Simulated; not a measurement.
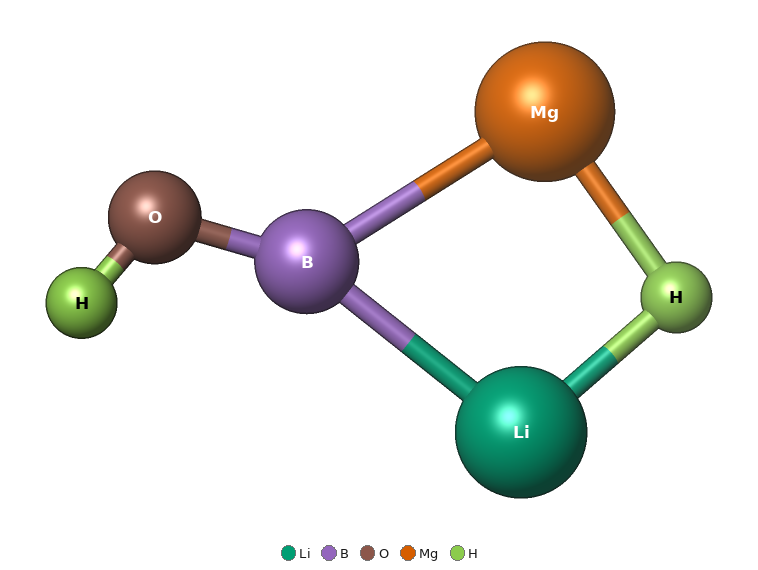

The computed structure is the end point of a PBE0-D4/def2-TZVP optimisation. No frequency run is at hand to confirm it as a minimum. Method: RKS PBE0-D4/def2-TZVPP.

### Give the HOMO energy (Kohn–Sham orbital) at this level.

−3.90 eV.

### Estimate the LUMO energy (Kohn–Sham orbital).

−1.43 eV.

Timing: the PBE0-D4/def2-TZVPP run behind this (6 atoms in its input) took 1.6 s of wall time on 2 threads of Arm Neoverse V2. The host was shared with other jobs. The program was a development build.
